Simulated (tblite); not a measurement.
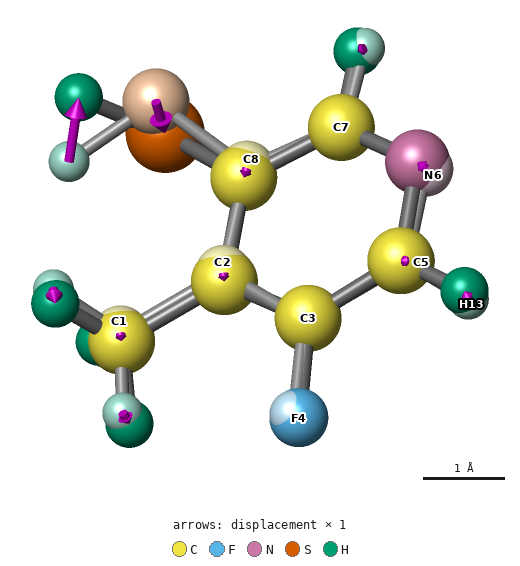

A relaxation of C₆H₆FNS (charge −1, multiplicity 2). The starting structure is drawn faded, the final one solid; purple arrows show the displacements, at their true length. The two geometries are superimposed by the best rigid fit.

A ball-and-stick model, seen at a tilt.

Level of theory: GFN2-xTB geometry optimisation, gas phase (tblite 0.8.0). 

**Which element moves most?**

Hydrogen: up to 0.83 Å, against 0.53 Å for sulfur.

**Describe the change and its energy.**

An H atom moves most after the best rigid fit: 0.83 Å. Largest moves by element: H 0.83 Å, S 0.53 Å, N 0.14 Å, C 0.11 Å, F 0.08 Å. Near-neighbour distances that change, for instance: C–C 1.480 → 1.378 Å, C–N 1.295 → 1.378 Å, C–N 1.393 → 1.314 Å, C–F 1.341 → 1.386 Å. Among the angles between lasting bonds that change: C–C–C 117.4° → 123.7°, C–C–F 124.6° → 118.8°, C–C–H 116.4° → 122.0°. Groups turn about C–S by about 65°. Over 74 geometry steps the energy falls by 0.738 eV.

The GFN2-xTB geometry optimisation behind this (15 atoms in its input) took 1 s of wall time on one thread of AMD EPYC, with a peak memory of 0.18 GiB. The host was shared with other jobs, which can slow a run.
